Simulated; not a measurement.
# Scatterers in a linear Ru chain

Which defect blocks the current most, and in which spin?

Main program and level: unnamed code; DFT LDA, plane waves, PAW; relaxation of a chain's period, in the first sound run; inputs show where later runs differ.

**1. The structure**

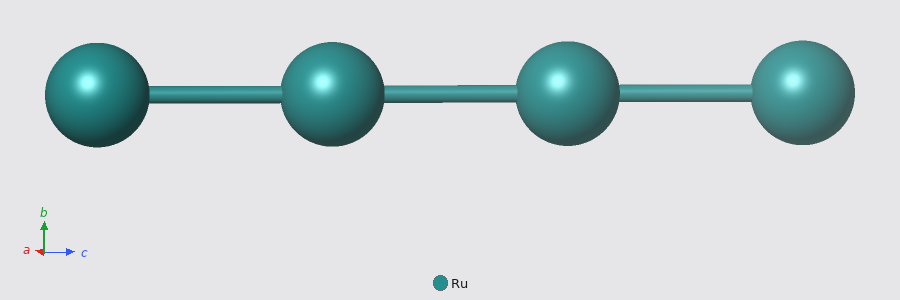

Start, viewed from the side, with the c axis across the page; ruthenium teal. 1×1×3 cells are drawn. Some periodic images of atoms are drawn too.

The cell holds 1 atom: 1 Ru. Its edges and angles: a = 7.500 Å, b = 7.500 Å, c = 2.716 Å, α = 90.0°, β = 90.0°, γ = 90.0°. Vacuum lies along a and b. The structure's axis is c.

Structure file:

```cif
data_structure
_symmetry_space_group_name_H-M 'P 1'
_symmetry_Int_Tables_number 1
_cell_length_a 7.5000
_cell_length_b 7.5000
_cell_length_c 2.7156
_cell_angle_alpha 90.000
_cell_angle_beta 90.000
_cell_angle_gamma 90.000
_cell_volume 152.75
loop_
_atom_site_label
_atom_site_type_symbol
_atom_site_fract_x
_atom_site_fract_y
_atom_site_fract_z
_atom_site_occupancy
Ru1 Ru 0.50000 0.50000 0.00000 1
```

**2. Relaxation of atoms and period**

Band widths follow the bond lengths, so the chain is relaxed first. The atoms and the third cell vector are free; the box across stays fixed as vacuum. Moments are seeded so that a magnetic state can form if it lies lower. A Fermi-Dirac smearing is set since the result may be a metal. The pressure printed is a third of the stress's trace over the whole box, vacuum included; only the stress along the axis is relaxed.

Input file input.yaml:

```yaml
crystal:
  lattice:
    - [7.5, 0.0, 0.0]
    - [0.0, 7.5, 0.0]
    - [0.0, 0.0, 2.7156]
  atoms:
    - { symbol: Ru, position: [0.5, 0.5, 0.0], spin: 2.0 }
magnetization:
  spin_polarized: true
kpoints:
  mp_grid: { grid: [1, 1, 30] }
scf:
  occupations: { method: fermi_dirac, width: 0.05 }
hamiltonian:
  xc: lda
relax:
  cell: { fix: [a, b, alpha, beta, gamma] }
  max_steps: 60
```

Launch:

```console
dft run input.yaml --threads 4 --pin off --max-ram 8192MiB --backend cpu --events-out ev --progress --plain --runs-dir out
```

Numbers of over 12 decimals in the logs are rounded to 6 here.

The log of the run:

```text
Engine: dft, aarch64-unknown-linux-gnu
Pseudopotentials: kind: paw
Pseudopotential: Ru, paw, valence charge 16, recommended cutoff 420 eV (normal), Ru.paw
Functional definition: SPW92
  exchange = slater_x
  correlation = pw_c
Crystal: 1 atoms, lattice volume = 152.752 Å³
Basis set: ecut = 420 eV, 3033 PW (Γ)
Bands: 13, of which v1, the nominal top of the filled ones, is band 8 counted from 1 (7 counted from 0)
Symmetry: 16 space group operations
Space group: P4/mmm (ITA 123), of the structure as read, at distance tolerance 5.3e-5 Å
Magnetic group: BNS 123.339 (UNI 999), of the structure as read, at distance tolerance 5.3e-5 Å
k-points: 16 of 30
Non-local potential: Ru, projectors of the file, l = 0: 3, l = 1: 2, l = 2: 2, l = 3: 1
PAW form: soft (Blöchl's): semilocal exchange-correlation on the pseudo side does not see the compensation charge
PAW frozen core: Ru, regenerated for the run's functional, and the local potential with it (the file was generated under x = pbe(κ = 0.804, μ = 0.219515), c = pbe(β = 0.066725))
PAW one-centre angular grid: Ru, 590 points (default); XC on 64 Gauss nodes
Initial density: superposition of atomic densities (neutral atoms: chi_scale 0, normalization atom)
Starting moments: Σ|m| = 2 μB on 1 of 1 site
Initial wavefunctions: pseudopotential atomic-orbital guess
Functional: x = slater, c = lda
iter 1 solved again at ethr=2.51e-3 eV; its pass at ethr=3.10e-3 eV (dr2=4.02e-1 eV) is discarded
SCF iter   1: F=—  HF=-5752.196491 eV  |F-HF|=—  |Δ(HF+E_count)|=         —  Δρ=1.33e-2 (↑1.02e-2 ↓1.33e-2)  dr2=4.10e-1  dr2_m=1.13e-1  M=2.146 μB ∫|m|=2.146 μB  β_m=0.30  ethr=2.51e-3  ⟨swp⟩=1.0  Hψ=2782  notcnv=0
Mixer restart at iter 1: flushing history
preconditioner: auto → LDOS  [metal: Δε(μ)=0.025 eV  Ē_g=4.819 eV  σ=0.050 eV  W_gap=0.12  n_scr=12 (ndim 8)  ℏωp=8.5 eV  f_vac=0.662  D(μ)=5.03/eV (n_scr^D=26)]
spin=Collinear: LDOS preconditioning applied to the charge; magnetization (m = ρ↑ − ρ↓) channel mixes plain (no charge-response kernel on spin).
SCF iter   2: F=—  HF=-5752.093493 eV  |F-HF|=—  |Δ(HF+E_count)|=   1.03e-1  Δρ=8.97e-3 (↑6.45e-3 ↓8.97e-3)  dr2=1.67e-1  dr2_m=5.19e-2  M=2.187 μB ∫|m|=2.187 μB  β_m=0.57  ethr=2.51e-3  ⟨swp⟩=1.5  Hψ=437  notcnv=0
SCF iter   3: F=—  HF=-5752.126745 eV  |F-HF|=—  |Δ(HF+E_count)|=         —  Δρ=1.14e-2 (↑1.14e-2 ↓9.95e-3)  dr2=2.46e-2  dr2_m=1.50e-1  M=2.845 μB ∫|m|=2.845 μB  β_m=0.57  ethr=1.04e-3  ⟨swp⟩=2.1  Hψ=725  notcnv=0
Mixer restart at iter 3: flushing history
SCF iter   4: F=—  HF=-5752.124639 eV  |F-HF|=—  |Δ(HF+E_count)|=   2.11e-3  Δρ=7.19e-3 (↑7.19e-3 ↓6.61e-3)  dr2=7.77e-3  dr2_m=6.31e-2  M=2.995 μB ∫|m|=2.995 μB  β_m=0.79  ethr=1.54e-4  ⟨swp⟩=2.8  Hψ=824  notcnv=0
SCF iter   5: F=—  HF=-5752.125377 eV  |F-HF|=—  |Δ(HF+E_count)|=   7.38e-4  Δρ=1.73e-3 (↑1.29e-3 ↓1.73e-3)  dr2=1.13e-3  dr2_m=3.00e-3  M=3.134 μB ∫|m|=3.134 μB  β_m=0.73  ethr=4.86e-5  ⟨swp⟩=2.0  Hψ=872  notcnv=0  defer=2
SCF iter   6: F=—  HF=-5752.124714 eV  |F-HF|=—  |Δ(HF+E_count)|=   6.63e-4  Δρ=3.38e-4 (↑3.01e-4 ↓3.38e-4)  dr2=5.08e-5  dr2_m=1.35e-4  M=3.123 μB ∫|m|=3.123 μB  β_m=0.86  ethr=7.03e-6  ⟨swp⟩=2.3  Hψ=693  notcnv=0  defer=2
SCF iter   7: F=—  HF=-5752.124762 eV  |F-HF|=—  |Δ(HF+E_count)|=   4.83e-5  Δρ=1.58e-4 (↑1.58e-4 ↓1.39e-4)  dr2=6.79e-6  dr2_m=2.87e-5  M=3.118 μB ∫|m|=3.118 μB  β_m=0.88  ethr=3.18e-7  ⟨swp⟩=2.6  Hψ=674  notcnv=0  defer=2
SCF iter   8: F=—  HF=-5752.124763 eV  |F-HF|=—  |Δ(HF+E_count)|=   1.17e-6  Δρ=2.60e-5 (↑1.15e-5 ↓2.60e-5)  dr2=4.59e-7  dr2_m=3.55e-7  M=3.119 μB ∫|m|=3.119 μB  β_m=0.94  ethr=4.24e-8  ⟨swp⟩=2.7  Hψ=684  notcnv=0  defer=2
SCF iter   9: F=—  HF=-5752.124764 eV  |F-HF|=—  |Δ(HF+E_count)|=   2.65e-7  Δρ=6.38e-6 (↑3.23e-6 ↓6.38e-6)  dr2=9.47e-8  dr2_m=1.53e-8  M=3.119 μB ∫|m|=3.119 μB  β_m=0.88  ethr=2.87e-9  ⟨swp⟩=2.4  Hψ=667  notcnv=0  defer=2
SCF iter  10: F=-5752.124764 eV  HF=-5752.124764 eV  |F-HF|=1.52e-8  |Δ(HF+E_count)|=   1.92e-9  Δρ=2.38e-6 (↑1.43e-6 ↓2.38e-6)  dr2=1.92e-8  dr2_m=1.92e-9  M=3.119 μB ∫|m|=3.119 μB  ethr=5.92e-10  ⟨swp⟩=2.3  Hψ=1434  notcnv=0
SCF 1 converged in 10 iterations: F = -5752.124764 eV  dr2 = 1.92e-8
  greatest PAW one-centre occupation: 1.002 electrons in one spin orbital (limit 2), on the Ru atom at site 0 (counted from 0), in its partial waves of l = 0
relax step   1: F+E_penalty+E_count = -5752.12476366 eV  Δ(F+E_penalty+E_count) = +0.000e0 eV  max|allowed force component| = 0.000e0 eV/Å  Δτ_max = 0.0000 Å  P = -2.045 GPa  Ω = 152.752 Å³  fix = [a, b, alpha, beta, gamma]  reactions: a -0.175, b -0.175 GPa  (10 SCF iters, dr2 threshold 1.00e-7 eV, accepted)
Crystal: 1 atoms, lattice volume = 145.306 Å³
Basis set: ecut = 420 eV, 2857 PW (Γ)
Initial density: handed on by an earlier stage of this run
Starting moments: Σ|m| = 2 μB on 1 of 1 site; this step starts from the density that it was given
Initial wavefunctions: those handed on with the density
iter 1 solved again at ethr=3.76e-4 eV; its pass at ethr=3.10e-3 eV (dr2=6.01e-2 eV) is discarded
SCF iter   1: F=—  HF=-5752.520138 eV  |F-HF|=—  |Δ(HF+E_count)|=         —  Δρ=1.65e-2 (↑1.65e-2 ↓1.10e-2)  dr2=6.03e-2  dr2_m=2.34e-1  M=2.332 μB ∫|m|=2.332 μB  β_m=0.30  ethr=3.76e-4  ⟨swp⟩=1.0  Hψ=3019  notcnv=0
preconditioner: auto → LDOS  [metal: Δε(μ)=0.030 eV  Ē_g=5.158 eV  σ=0.050 eV  W_gap=0.14  n_scr=20 (ndim 8)  ℏωp=8.7 eV  f_vac=0.675  D(μ)=3.83/eV (n_scr^D=20)]
spin=Collinear: LDOS preconditioning applied to the charge; magnetization (m = ρ↑ − ρ↓) channel mixes plain (no charge-response kernel on spin).
SCF iter   2: F=—  HF=-5752.487460 eV  |F-HF|=—  |Δ(HF+E_count)|=   3.27e-2  Δρ=1.19e-2 (↑1.19e-2 ↓8.65e-3)  dr2=2.31e-2  dr2_m=1.32e-1  M=2.286 μB ∫|m|=2.287 μB  β_m=0.65  ethr=3.76e-4  ⟨swp⟩=1.7  Hψ=499  notcnv=0
SCF iter   3: F=—  HF=-5752.466574 eV  |F-HF|=—  |Δ(HF+E_count)|=   2.09e-2  Δρ=2.86e-3 (↑2.86e-3 ↓2.47e-3)  dr2=1.32e-3  dr2_m=8.65e-3  M=2.029 μB ∫|m|=2.029 μB  β_m=0.82  ethr=1.45e-4  ⟨swp⟩=2.7  Hψ=819  notcnv=0
SCF iter   4: F=—  HF=-5752.472066 eV  |F-HF|=—  |Δ(HF+E_count)|=   5.49e-3  Δρ=1.38e-3 (↑1.32e-3 ↓1.38e-3)  dr2=2.61e-4  dr2_m=2.25e-3  M=1.852 μB ∫|m|=1.853 μB  β_m=0.91  ethr=8.24e-6  ⟨swp⟩=2.0  Hψ=762  notcnv=0
SCF iter   5: F=—  HF=-5752.473291 eV  |F-HF|=—  |Δ(HF+E_count)|=   1.22e-3  Δρ=5.24e-4 (↑3.95e-4 ↓5.24e-4)  dr2=9.28e-5  dr2_m=2.41e-4  M=1.692 μB ∫|m|=1.693 μB  β_m=0.92  ethr=1.63e-6  ⟨swp⟩=2.9  Hψ=862  notcnv=0
[...]
relax step   4: F+E_penalty+E_count = -5753.28857226 eV  Δ(F+E_penalty+E_count) = -3.773e-1 eV  max|allowed force component| = 0.000e0 eV/Å  Δτ_max = 0.0000 Å  P = -2.454 GPa  Ω = 130.468 Å³  energy of the carried Pulay correction = +3.073e-4 eV  fix = [a, b, alpha, beta, gamma]  reactions: a -0.186, b -0.186 GPa  (8 SCF iters, dr2 threshold 1.00e-7 eV, accepted)
[...]
relax step   5: F+E_penalty+E_count = -5753.52346895 eV  Δ(F+E_penalty+E_count) = -2.349e-1 eV  max|allowed force component| = 0.000e0 eV/Å  Δτ_max = 0.0000 Å  P = -1.121 GPa  Ω = 123.021 Å³  energy of the carried Pulay correction = +4.181e-4 eV  fix = [a, b, alpha, beta, gamma]  reactions: a -0.188, b -0.188 GPa  (18 SCF iters, dr2 threshold 1.00e-7 eV, accepted)
[...]
relax step   6: F+E_penalty+E_count = -5753.53589030 eV  Δ(F+E_penalty+E_count) = -1.242e-2 eV  max|allowed force component| = 0.000e0 eV/Å  Δτ_max = 0.0000 Å  P = +0.707 GPa  Ω = 118.442 Å³  energy of the carried Pulay correction = +4.886e-4 eV  fix = [a, b, alpha, beta, gamma]  reactions: a -0.191, b -0.191 GPa  (10 SCF iters, dr2 threshold 1.00e-7 eV, accepted)
[...]
relax step   7: F+E_penalty+E_count = -5753.54973828 eV  Δ(F+E_penalty+E_count) = -1.385e-2 eV  max|allowed force component| = 0.000e0 eV/Å  Δτ_max = 0.0000 Å  P = -0.221 GPa  Ω = 120.529 Å³  energy of the carried Pulay correction = +4.563e-4 eV  fix = [a, b, alpha, beta, gamma]  reactions: a -0.190, b -0.190 GPa  (11 SCF iters, dr2 threshold 1.00e-7 eV, accepted)
[...]
relax step   8: F+E_penalty+E_count = -5753.54994792 eV  Δ(F+E_penalty+E_count) = -2.096e-4 eV  max|allowed force component| = 0.000e0 eV/Å  Δτ_max = 0.0000 Å  P = -0.123 GPa  Ω = 120.289 Å³  energy of the carried Pulay correction = +4.600e-4 eV  fix = [a, b, alpha, beta, gamma]  reactions: a -0.190, b -0.190 GPa  (6 SCF iters, dr2 threshold 1.00e-7 eV, accepted)
Initial wavefunctions: pseudopotential atomic-orbital guess (no wavefunctions were taken with the density)
iter 1 solved again at ethr=1.46e-7 eV; its pass at ethr=3.10e-3 eV (dr2=2.33e-5 eV) is discarded
SCF iter   1: F=—  HF=-5753.549251 eV  |F-HF|=—  |Δ(HF+E_count)|=         —  Δρ=8.31e-5 (↑8.31e-5 ↓8.31e-5)  dr2=5.88e-6  dr2_m=5.24e-12  M=0.000 μB ∫|m|=0.000 μB  β_m=0.65  ethr=1.46e-7  ⟨swp⟩=3.7  Hψ=3690  notcnv=0
preconditioner: auto → Resta (q_TF=auto, 1.949 Å⁻¹)  ε∞=2.9  [insulator: Δε(μ)=0.153 eV  Ē_g=6.940 eV  σ=0.050 eV  W_gap=0.64  n_scr=20 (ndim 8)  ℏωp=9.6 eV  f_vac=0.680  D(μ)=2.05/eV (n_scr^D=12)  ε∞_Penn≈2.9  vacuum switching on, ρ_ref=3.5e-3 e/Å³]
spin=Collinear: Resta preconditioning applied to the charge; magnetization (m = ρ↑ − ρ↓) channel mixes plain (no charge-response kernel on spin).
SCF iter   2: F=—  HF=-5753.549251 eV  |F-HF|=—  |Δ(HF+E_count)|=   4.62e-7  Δρ=2.89e-5 (↑2.89e-5 ↓2.88e-5)  dr2=1.32e-6  dr2_m=5.72e-12  M=0.000 μB ∫|m|=0.000 μB  β_m=0.46  ethr=3.68e-8  ⟨swp⟩=3.0  Hψ=715  notcnv=0
SCF iter   3: F=—  HF=-5753.549251 eV  |F-HF|=—  |Δ(HF+E_count)|=   7.06e-7  Δρ=1.86e-5 (↑1.86e-5 ↓1.86e-5)  dr2=2.49e-7  dr2_m=3.78e-12  M=0.000 μB ∫|m|=0.000 μB  β_m=0.68  ethr=8.28e-9  ⟨swp⟩=2.2  Hψ=555  notcnv=0
SCF iter   4: F=—  HF=-5753.549252 eV  |F-HF|=—  |Δ(HF+E_count)|=   1.08e-6  Δρ=3.16e-6 (↑3.16e-6 ↓3.10e-6)  dr2=6.32e-8  dr2_m=1.54e-12  M=0.000 μB ∫|m|=0.000 μB  β_m=0.84  ethr=1.56e-9  ⟨swp⟩=2.1  Hψ=556  notcnv=0
SCF iter   5: F=—  HF=-5753.549253 eV  |F-HF|=—  |Δ(HF+E_count)|=   2.28e-7  Δρ=7.35e-7 (↑7.35e-7 ↓7.18e-7)  dr2=5.26e-9  dr2_m=1.34e-13  M=0.000 μB ∫|m|=0.000 μB  β_m=0.92  ethr=3.95e-10  ⟨swp⟩=2.5  Hψ=649  notcnv=0
SCF iter   6: F=—  HF=-5753.549253 eV  |F-HF|=—  |Δ(HF+E_count)|=   8.03e-9  Δρ=2.30e-7 (↑2.18e-7 ↓2.30e-7)  dr2=2.82e-10  dr2_m=6.72e-14  M=0.000 μB ∫|m|=0.000 μB  β_m=0.96  ethr=3.29e-11  ⟨swp⟩=2.7  Hψ=689  notcnv=0
SCF iter   7: F=—  HF=-5753.549253 eV  |F-HF|=—  |Δ(HF+E_count)|=  8.23e-10  Δρ=3.72e-8 (↑3.54e-8 ↓3.72e-8)  dr2=5.32e-12  dr2_m=2.00e-15  M=0.000 μB ∫|m|=0.000 μB  β_m=0.98  ethr=1.76e-12  ⟨swp⟩=2.6  Hψ=702  notcnv=0
SCF iter   8: F=-5753.549253 eV  HF=-5753.549253 eV  |F-HF|=0.00e0  |Δ(HF+E_count)|=  4.09e-11  Δρ=7.24e-9 (↑6.28e-9 ↓7.24e-9)  dr2=2.70e-13  dr2_m=3.80e-16  M=0.000 μB ∫|m|=0.000 μB  ethr=1.00e-12  ⟨swp⟩=4.4  Hψ=1652  notcnv=0
the starting moments were not kept: the SCF closed with an absolute magnetisation of 1.0e-7 μB, where they sum to 2 μB in size (1 site). That is at most 0.1 of that sum. Measured as dr2_m measures the in/out step, that magnetisation stands 6.0e-15 eV from none, at or under the dr2_threshold of 1.0e-11 eV: it is no larger than a step whose dr2_m would equal this threshold.
SCF 9 converged in 8 iterations: F = -5753.549253 eV  dr2 = 2.70e-13
relax step   9: F+E_penalty+E_count = -5753.54925254 eV  Δ(F+E_penalty+E_count) = +6.954e-4 eV  max|allowed force component| = 0.000e0 eV/Å  Δτ_max = 0.0000 Å  P = -0.122 GPa  Ω = 120.289 Å³  fix = [a, b, alpha, beta, gamma]  reactions: a -0.189, b -0.189 GPa  stress off target by 1.04e-2 GPa on what of the cell is left free  SCF on the basis re-selected at this cell (its energy is not comparable with the rows above)  (8 SCF iters)
basis re-selected at this cell: Δ(F+E_penalty+E_count) = +6.954e-4 eV, ΔP = +0.001 GPa vs the last step (what re-selecting the basis moved, of the pressure what is left beyond the Pulay correction that the steps carried, after the strain that the cell walked since its last selection, with what the two solves' SCF thresholds leave and, on support functions, any second-order correction that the steps lacked; it is no measure of the basis error at this ecutwfc). The dense FFT grid was sized anew with the basis: this SCF ran on 54×54×15 points, the steps before it on 54×54×20, so part of this shift can come from that change (see relax.cell in the input reference). [rest of the remark cut]
SCF converged after 8 iterations
Magnetization: 0.0000 μB (8.0000 up, 8.0000 down)
Absolute magnetization: 0.0000 μB (∫|ρ↑−ρ↓|, with the PAW one-centre terms)
Spin contamination: 0.0000 ħ² per cell (⟨S²⟩ above its minimum at these occupations)
Per-site moments (μB) at R_I (Å): [(7.120743978876006e-8, 0.882120)]
Free energy (F): -5753.549253 eV
Harris-Foulkes:  -5753.549253 eV  (|F-HF|=0.00e0)
Internal energy: -5753.531217 eV  (E = F + TS)
E sigma→0 (E₀):  -5753.540235 eV
Entropy (-TS):   -0.018036 eV (-18.036 meV/atom)
Fermi energy:    -2.192628 eV
--- Per-component energies (eV) ---
  E_band       = -450.676452
  E_kinetic    = 516.136835
  E_local      = -4739.995145  (includes V_loc(G=0)·N_el)
  E_nonlocal   = 354.408694
  E_hartree    = 1940.383135
  E_xc         = -185.184181
  E_vxc        = -233.221743  (∫ρ·V_xc dr)
  E_paw        = -3343.955164  (= ΣΔE_a)
  E_vpaw       = -228.771104  (= ΣTr[D̂ρ^β])
  E_aug_tail   = -0.000228  (compensation charges beyond the density's cutoff)
  E_ewald      = -295.896848
  E_core_change = 0.571685  (= ΣΔE_core)
  E_smearing   = -0.018036  (= −TS)
  E_closure    = 0.000000  (closes the sum)
  Σ components = -5753.549253   (vs F -5753.549253, Δ=0.00e0)
--- Forces (eV/Å), atoms counted from 1 ---
  atom   1  Ru    -0.00000000     0.00000000     0.00000000
  max |Σ_I F_I| component: 2.52e-29 eV/Å
--- Stress (GPa, compression-positive) ---
       -0.188735       0.000000       0.000000
        0.000000      -0.188735      -0.000000
        0.000000      -0.000000       0.010440
  P = ⅓ Tr σ = -0.1223 GPa (-1.223 kbar)
--- Relaxed structure (8 steps of the walk, 8 accepted, 1 SCFs on fresh bases) ---
  F+E_penalty+E_count = -5753.54925254 eV   max|allowed force component| = 0.000e0 eV/Å   (the final SCF, on the basis selected at the relaxed cell)
  cell:  # Å, volume = 120.2891 Å³
    - [7.5, 0, 0]
    - [0, 7.5, 0]
    - [0, 0, 2.138473]
  atoms:
    - { symbol: Ru, position: [0.5, 0.5, 0] }
```

The job ended after 8.9 s (4 threads of Arm Neoverse V2, shared host; peak memory 0.38 GiB).

Step by step:

| step | energy less that of the first step (eV) | largest force component (eV/Å) | pressure (GPa) | volume (Å³) |
| --- | --- | --- | --- | --- |
| 1 | 0.0000 | 0.0000 | -2.05 | 152.75 |
| 2 | -0.3487 | 0.0000 | -3.27 | 145.31 |
| 3 | -0.7865 | 0.0000 | -3.15 | 137.86 |
| 4 | -1.1638 | 0.0000 | -2.45 | 130.47 |
| 5 | -1.3987 | 0.0000 | -1.12 | 123.02 |
| 6 | -1.4111 | 0.0000 | 0.71 | 118.44 |
| 7 | -1.4250 | 0.0000 | -0.22 | 120.53 |
| 8 | -1.4252 | 0.0000 | -0.12 | 120.29 |
| 9* | -1.4245 | 0.0000 | -0.12 | 120.29 |

Relaxation steps marked * repeat the geometry before them on a plane-wave basis chosen anew for their cell, so energy and pressure can jump there.

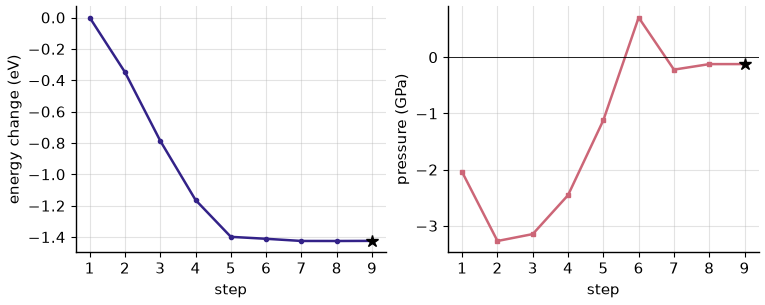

Energy and pressure along the relaxation. Stars mark steps on a basis chosen anew.

| cell as run | before | after | change |
| --- | --- | --- | --- |
| c (Å) | 2.716 | 2.138 | -21.3 % |

Final coordinates:

```cif
data_structure
_symmetry_space_group_name_H-M 'P 1'
_symmetry_Int_Tables_number 1
_cell_length_a 7.5000
_cell_length_b 7.5000
_cell_length_c 2.1385
_cell_angle_alpha 90.000
_cell_angle_beta 90.000
_cell_angle_gamma 90.000
_cell_volume 120.29
loop_
_atom_site_label
_atom_site_type_symbol
_atom_site_fract_x
_atom_site_fract_y
_atom_site_fract_z
_atom_site_occupancy
Ru1 Ru 0.50000 0.50000 0.00000 1
```

This step gave:

* energy at zero smearing: -5753.5402 eV
* cell length along the wire: 2.138 Å

The cell's length comes to 2.138 Å with no moment. That is -21 % against the start, more than a small adjustment.

The cell shrank by 21.3 % in its periodic edges.

(Part 1 of 5 ends here.)

[Logs are printed without paths, hosts, clocks, repeated set-up lines and the standing remarks that a program may print on its own settings, such as how far it seeks lower states.]

[Hosts, paths, dates, database ids (printed as entryN), source tags and the programs' standing remarks are cut or masked in the printed files.]
